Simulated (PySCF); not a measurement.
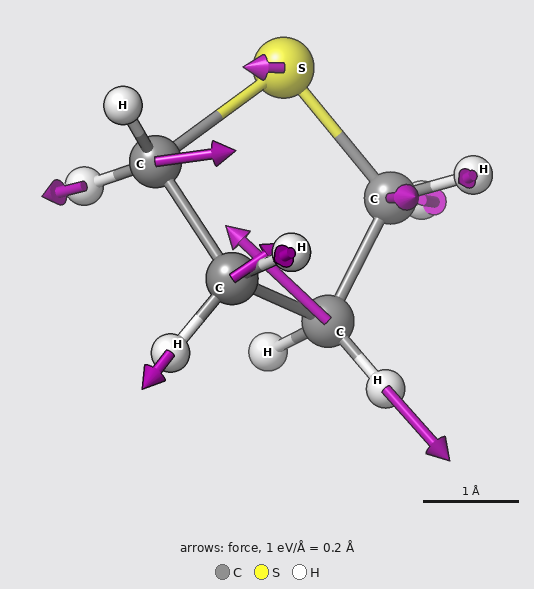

Starting geometry of C₄H₈S with the computed forces as purple arrows. The picture is a ball-and-stick view, seen at a tilt.

The start comes from MMFF94s. Its atoms were then displaced at random by about 0.03 Å.

These are results of PySCF 2.14.0, density-fitted response routines, PBE0-D3(BJ)/def2-SVP geometry optimisation, gas phase, not measurements. 

Q: What follows when this structure is relaxed?

A: It isn't relaxed: the largest force vector, on a C atom, is 7.46 eV/Å. The final displacements follow the starting forces only in part (cosine between the two patterns 0.71). The energy falls by 22.4 kcal/mol in 8 geometry steps. The S atom moves most after the best rigid fit: 0.11 Å. Largest moves by element: S 0.11 Å, C 0.09 Å, H 0.08 Å. Some distances before and after: C–S 1.962 → 1.832 Å, C–H 0.985 → 1.102 Å, C–C 1.601 → 1.523 Å, C–H 1.027 → 1.102 Å. Bond angles that change, for instance: H–C–H 113.8° → 108.1°, C–C–S 112.0° → 106.3°, H–C–H 112.6° → 107.5°. Cost: 62 s on 1 thread of Arm Neoverse N1, on a shared host.
